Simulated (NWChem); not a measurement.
## GeF₂: single-point calculation (part 1 of 3)

The run: single-point calculation of GeF₂, multiplicity 3, SMILES [F][Ge][F]. Method and program: MP3/def2-TZVPP, UHF (NWChem 7.3.0).

The run did not end well. The geometry is that of the parent species in another charge or spin state. The geometry comes from this level: PBE0-D4/def2-TZVP.

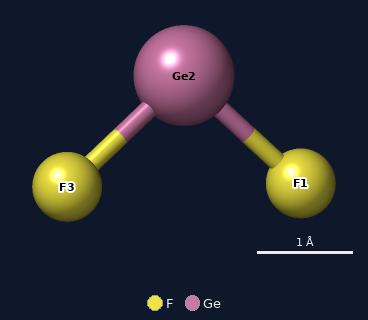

The structure (ball-and-stick view, seen at a tilt; atoms are numbered from 1 in the order of the input). Sticks mark near contacts.

**The input**
```
start f2ge
title "F2Ge"
memory 2200 mb
geometry units angstroms noautosym nocenter noautoz
 F     -0.675900    -1.101800    -0.497500
 Ge     0.637500    -0.295200     0.320200
 F      0.027600     1.332100     0.164100
end
basis spherical bse
 * library def2-TZVPP
end
scf
 triplet
 uhf
 thresh 1e-08
 maxiter 80
end
tce
 scf
 mbpt3
 freeze core 11
 maxiter 60
end
task tce energy
```

Hardware: 1 thread of Intel Xeon (Sapphire Rapids), 64 GiB of memory available, shared host.

Launched with:
```bash
nwchem f2ge.nw > f2ge.out
```

**The program's output**
```
Northwest Computational Chemistry Package (NWChem) 7.3.0
             --------------------------------------------------------

           Job information
           ---------------

    nwchem branch   = 7.3.0
    use scalapack   = T
    input           = f2ge.nw
    prefix          = f2ge.
    data base       = ./f2ge.db
    status          = startup
    nproc           =        1

           Memory information
           ------------------

    heap     =     72089596 doubles =      550.0 Mbytes
    stack    =     72089601 doubles =      550.0 Mbytes
    global   =    144179200 doubles =     1100.0 Mbytes (distinct from heap & stack)
    total    =    288358397 doubles =     2200.0 Mbytes
    verify   = yes
    hardfail = no

           Directory information
           ---------------------

  0 permanent = .
  0 scratch   = .

                                NWChem Input Module
                                -------------------

                                       F2Ge
                                       ----

 Scaling coordinates for geometry "geometry" by  1.889725989
 (inverse scale =  0.529177249)

                             Geometry "geometry" -> ""
                             -------------------------

 Output coordinates in angstroms (scale by  1.889725989 to convert to a.u.)

  No.       Tag          Charge          X              Y              Z
 ---- ---------------- ---------- -------------- -------------- --------------
    1 F                    9.0000    -0.67590000    -1.10180000    -0.49750000
    2 Ge                  32.0000     0.63750000    -0.29520000     0.32020000
    3 F                    9.0000     0.02760000     1.33210000     0.16410000

      Atomic Mass
      -----------

      F                 18.998400
      Ge                73.921900

 Effective nuclear repulsion energy (a.u.)     191.0627314426

            Nuclear Dipole moment (a.u.)
            ----------------------------
        X                 Y               Z
 ---------------- ---------------- ----------------
    27.5244259415   -13.9342725220    13.6925765681

            XYZ format geometry
            -------------------
     3
 geometry
 F                    -0.67590000    -1.10180000    -0.49750000
 Ge                    0.63750000    -0.29520000     0.32020000
 F                     0.02760000     1.33210000     0.16410000

 ==============================================================================
                                internuclear distances
 ------------------------------------------------------------------------------
       center one      |      center two      | atomic units |  angstroms
 ------------------------------------------------------------------------------
    2 Ge               |   1 F                |     3.29716  |     1.74478
    3 F                |   2 Ge               |     3.29726  |     1.74484
 ------------------------------------------------------------------------------
                         number of included internuclear distances:          2
 ==============================================================================

 ==============================================================================
                                 internuclear angles
 ------------------------------------------------------------------------------
        center 1       |       center 2       |       center 3       |  degrees
 ------------------------------------------------------------------------------
    1 F                |   2 Ge               |   3 F                |    97.24
 ------------------------------------------------------------------------------
                            number of included internuclear angles:          1
 ==============================================================================

 Summary of "ao basis" -> "" (spherical)
 ------------------------------------------------------------------------------
       Tag                 Description            Shells   Functions and Types
 ---------------- ------------------------------  ------  ---------------------
 *                         def2-TZVPP                 on all atoms

                      Basis "ao basis" -> "ao basis" (spherical)
                      -----
  [basis functions not shown]

 Summary of "ao basis" -> "ao basis" (spherical)
 ------------------------------------------------------------------------------
       Tag                 Description            Shells   Functions and Types
 ---------------- ------------------------------  ------  ---------------------
 F                         def2-TZVPP               11       31   5s3p2d1f
 Ge                        def2-TZVPP               16       48   6s5p4d1f

                                 NWChem SCF Module
                                 -----------------

                                       F2Ge

  ao basis        = "ao basis"
  functions       =   110
  atoms           =     3
  alpha electrons =    26
  beta  electrons =    24
  charge          =   0.00
  wavefunction    = UHF
  input vectors   = atomic
  output vectors  = ./f2ge.movecs
  use symmetry    = F
  symmetry adapt  = F

 Summary of "ao basis" -> "ao basis" (spherical)
 ------------------------------------------------------------------------------
       Tag                 Description            Shells   Functions and Types
 ---------------- ------------------------------  ------  ---------------------
 F                         def2-TZVPP               11       31   5s3p2d1f
 Ge                        def2-TZVPP               16       48   6s5p4d1f

 Forming initial guess at       0.1s

      Superposition of Atomic Density Guess
      -------------------------------------

 Sum of atomic energies:       -2274.14221908

      Non-variational initial energy
      ------------------------------

 Total energy =   -2274.139104
 1-e energy   =   -3554.829673
 2-e energy   =    1089.627838
 HOMO         =      -0.346162
 LUMO         =      -0.034249

 Starting SCF solution at       1.4s

 ----------------------------------------------
         Quadratically convergent UHF

 Convergence threshold     :          1.000E-08
 Maximum no. of iterations :           80
 Integral*density screening:          1.000E-10
 ----------------------------------------------

              iter       energy          gnorm     gmax       time
             ----- ------------------- --------- --------- --------
                 1    -2274.2173026995  8.54D-01  1.88D-01      3.8
                 2    -2274.2966142452  2.81D-01  6.21D-02      8.3
                 3    -2274.3114049265  1.20D-02  2.93D-03     15.5
                 4    -2274.3114525240  1.13D-04  3.13D-05     28.1
                 5    -2274.3114525273  7.58D-09  1.81D-09     47.6

       Final UHF  results
       ------------------

         Total SCF energy =  -2274.311452527339
      One electron energy =  -3554.216388548455
      Two electron energy =   1088.842204578532
 Nuclear repulsion energy =    191.062731442584

                       Sz =      1.0000
                 Sz(Sz+1) =      2.0000
                      S^2 =      2.0061

        Time for solution =     46.2s

          Final alpha eigenvalues
          -----------------------

              1
    1 -405.3292
    2  -52.2309
    3  -46.3205
    4  -46.3182
    5  -46.3172
    6  -26.2886
    7  -26.2886
    8   -7.2812
    9   -5.2587
   10   -5.2547
   11   -5.2513
   12   -1.7439
   13   -1.7318
   14   -1.7262
   15   -1.7261
   16   -1.7245
   17   -1.5771
   18   -1.5512
   19   -0.7970
   20   -0.6889
   21   -0.6749
   22   -0.6711
   23   -0.6523
   24   -0.6253
   25   -0.5405
   26   -0.3200
   27    0.0751
   28    0.1155
   29    0.3012
   30    0.3186
   31    0.3187
   32    0.3368
   33    0.3620
   34    0.3921
   35    0.3946
   36    0.4896

          Final beta eigenvalues
          ----------------------

              1
    1 -405.3233
    2  -52.2264
    3  -46.3160
    4  -46.3152
    5  -46.3138
    6  -26.2796
    7  -26.2796
    8   -7.2662
    9   -5.2497
   10   -5.2453
   11   -5.2382
   12   -1.7401
   13   -1.7253
   14   -1.7202
   15   -1.7188
   16   -1.7167
   17   -1.5504
   18   -1.5258
   19   -0.7266
   20   -0.6458
   21   -0.6438
   22   -0.6327
   23   -0.6248
   24   -0.6177
   25   -0.0706
   26    0.0908
   27    0.1376
   28    0.1760
   29    0.3598
   30    0.3678
   31    0.3688
   32    0.3844
   33    0.3857
   34    0.4153
   35    0.4833
   36    0.5392

                    UHF Final Alpha Molecular Orbital Analysis
                    ------------------------------------------

 Vector   15  Occ=1.000000D+00  E=-1.726074D+00
              MO Center=  6.4D-01, -2.9D-01,  3.2D-01, r^2= 1.9D-01
   Bfn.  Coefficient  Atom+Function         Bfn.  Coefficient  Atom+Function
  ----- ------------  ---------------      ----- ------------  ---------------
    57     -0.499511  2 Ge d  2              56      0.491425  2 Ge d  1
    53      0.484015  2 Ge d -2              54      0.269739  2 Ge d -1

 Vector   16  Occ=1.000000D+00  E=-1.724546D+00
              MO Center=  6.4D-01, -3.0D-01,  3.2D-01, r^2= 1.9D-01
   Bfn.  Coefficient  Atom+Function         Bfn.  Coefficient  Atom+Function
  ----- ------------  ---------------      ----- ------------  ---------------
    54      0.710164  2 Ge d -1              53     -0.429385  2 Ge d -2
    55      0.344826  2 Ge d  0              59      0.156658  2 Ge d -1

 Vector   17  Occ=1.000000D+00  E=-1.577070D+00
              MO Center= -2.4D-01,  7.9D-02, -1.3D-01, r^2= 1.9D+00
   Bfn.  Coefficient  Atom+Function         Bfn.  Coefficient  Atom+Function
  ----- ------------  ---------------      ----- ------------  ---------------
     4      0.362411  1 F  s                 83      0.362206  3 F  s
     3      0.245684  1 F  s                 82      0.245545  3 F  s
     2     -0.176427  1 F  s                 81     -0.176327  3 F  s

 Vector   18  Occ=1.000000D+00  E=-1.551161D+00
              MO Center= -2.2D-01,  7.0D-02, -1.1D-01, r^2= 2.0D+00
   Bfn.  Coefficient  Atom+Function         Bfn.  Coefficient  Atom+Function
  ----- ------------  ---------------      ----- ------------  ---------------
     4      0.362067  1 F  s                 83     -0.362282  3 F  s
     3      0.248161  1 F  s                 82     -0.248308  3 F  s
    53     -0.182915  2 Ge d -2               2     -0.177193  1 F  s
    81      0.177298  3 F  s

 Vector   19  Occ=1.000000D+00  E=-7.969650D-01
              MO Center=  4.5D-02, -4.3D-02,  2.0D-02, r^2= 2.3D+00
   Bfn.  Coefficient  Atom+Function         Bfn.  Coefficient  Atom+Function
  ----- ------------  ---------------      ----- ------------  ---------------
    36      0.516075  2 Ge s                 35     -0.255119  2 Ge s
    86     -0.229124  3 F  py                89     -0.201454  3 F  py
    37      0.195581  2 Ge s                  6      0.184802  1 F  px
     9      0.162783  1 F  px                34     -0.160213  2 Ge s

 Vector   20  Occ=1.000000D+00  E=-6.888835D-01
              MO Center= -2.7D-01,  9.2D-02, -1.4D-01, r^2= 2.2D+00
   Bfn.  Coefficient  Atom+Function         Bfn.  Coefficient  Atom+Function
  ----- ------------  ---------------      ----- ------------  ---------------
     6      0.282148  1 F  px                 9      0.246713  1 F  px
    86      0.234135  3 F  py                85     -0.207109  3 F  px
    89      0.203389  3 F  py                48     -0.199519  2 Ge py
    88     -0.181984  3 F  px                 8      0.159127  1 F  pz

 Vector   21  Occ=1.000000D+00  E=-6.749087D-01
              MO Center= -2.6D-01,  8.7D-02, -1.3D-01, r^2= 2.2D+00
   Bfn.  Coefficient  Atom+Function         Bfn.  Coefficient  Atom+Function
  ----- ------------  ---------------      ----- ------------  ---------------
     8      0.289659  1 F  pz                87      0.289434  3 F  pz
    11      0.254816  1 F  pz                90      0.254618  3 F  pz
     6     -0.160466  1 F  px                85     -0.160341  3 F  px

 Vector   22  Occ=1.000000D+00  E=-6.711467D-01
              MO Center= -2.3D-01,  7.4D-02, -1.2D-01, r^2= 2.2D+00
   Bfn.  Coefficient  Atom+Function         Bfn.  Coefficient  Atom+Function
  ----- ------------  ---------------      ----- ------------  ---------------
     7      0.303696  1 F  py                10      0.267622  1 F  py
    85     -0.248780  3 F  px                88     -0.218147  3 F  px
    13      0.155150  1 F  py                87     -0.154221  3 F  pz

 Vector   23  Occ=1.000000D+00  E=-6.523105D-01
              MO Center= -3.1D-01,  1.1D-01, -1.6D-01, r^2= 2.2D+00
   Bfn.  Coefficient  Atom+Function         Bfn.  Coefficient  Atom+Function
  ----- ------------  ---------------      ----- ------------  ---------------
     8      0.304156  1 F  pz                87     -0.304371  3 F  pz
    11      0.266219  1 F  pz                90     -0.266407  3 F  pz
     6     -0.168497  1 F  px                85      0.168616  3 F  px
    14      0.159156  1 F  pz                93     -0.159269  3 F  pz

 Vector   24  Occ=1.000000D+00  E=-6.253415D-01
              MO Center= -3.0D-01,  1.0D-01, -1.5D-01, r^2= 2.2D+00
   Bfn.  Coefficient  Atom+Function         Bfn.  Coefficient  Atom+Function
  ----- ------------  ---------------      ----- ------------  ---------------
     7      0.349413  1 F  py                10      0.306145  1 F  py
    86      0.240168  3 F  py                85      0.213354  3 F  px
    89      0.208514  3 F  py                88      0.188901  3 F  px
    13      0.187748  1 F  py

 Vector   25  Occ=1.000000D+00  E=-5.405362D-01
              MO Center=  6.9D-01, -3.2D-01,  3.5D-01, r^2= 2.4D+00
   Bfn.  Coefficient  Atom+Function         Bfn.  Coefficient  Atom+Function
  ----- ------------  ---------------      ----- ------------  ---------------
    37      0.467418  2 Ge s                 36      0.418944  2 Ge s
    47      0.283075  2 Ge px                35     -0.215181  2 Ge s
     6     -0.189214  1 F  px                 9     -0.163458  1 F  px

 Vector   26  Occ=1.000000D+00  E=-3.199668D-01
              MO Center=  7.9D-01, -3.6D-01,  4.0D-01, r^2= 2.5D+00
   Bfn.  Coefficient  Atom+Function         Bfn.  Coefficient  Atom+Function
  ----- ------------  ---------------      ----- ------------  ---------------
    49      0.499300  2 Ge pz                52      0.492673  2 Ge pz
    47     -0.276604  2 Ge px                50     -0.272932  2 Ge px
    43     -0.183491  2 Ge pz

 Vector   27  Occ=0.000000D+00  E= 7.508223D-02
              MO Center=  1.0D+00, -4.6D-01,  5.2D-01, r^2= 3.5D+00
   Bfn.  Coefficient  Atom+Function         Bfn.  Coefficient  Atom+Function
  ----- ------------  ---------------      ----- ------------  ---------------
    51      0.927881  2 Ge py                 5      0.305762  1 F  s
    84     -0.305782  3 F  s                 48      0.290109  2 Ge py
    50      0.268160  2 Ge px                52      0.252203  2 Ge pz

 Vector   28  Occ=0.000000D+00  E= 1.154934D-01
              MO Center=  7.1D-01, -3.3D-01,  3.6D-01, r^2= 3.9D+00
   Bfn.  Coefficient  Atom+Function         Bfn.  Coefficient  Atom+Function
  ----- ------------  ---------------      ----- ------------  ---------------
    50      0.842514  2 Ge px                37     -0.667716  2 Ge s
     5      0.438457  1 F  s                 84      0.438381  3 F  s
    52      0.426590  2 Ge pz                51     -0.359414  2 Ge py
    71     -0.261443  2 Ge d  1              92     -0.206315  3 F  py
    36     -0.177994  2 Ge s                 47      0.174042  2 Ge px

 Vector   29  Occ=0.000000D+00  E= 3.011919D-01
              MO Center=  1.0D+00, -4.6D-01,  5.1D-01, r^2= 4.0D+00
   Bfn.  Coefficient  Atom+Function         Bfn.  Coefficient  Atom+Function
  ----- ------------  ---------------      ----- ------------  ---------------
    36      1.192114  2 Ge s                 50     -0.778673  2 Ge px
    71     -0.618215  2 Ge d  1              70     -0.588952  2 Ge d  0
     5     -0.495595  1 F  s                 84     -0.495588  3 F  s
    37     -0.490761  2 Ge s                 52     -0.394260  2 Ge pz
    47      0.356934  2 Ge px                35     -0.346943  2 Ge s
```

The NWChem run behind this (3 atoms in its input) lasted 51 s of wall time on one thread of Intel Xeon Platinum 8488C (Sapphire Rapids). The machine was shared with other jobs.
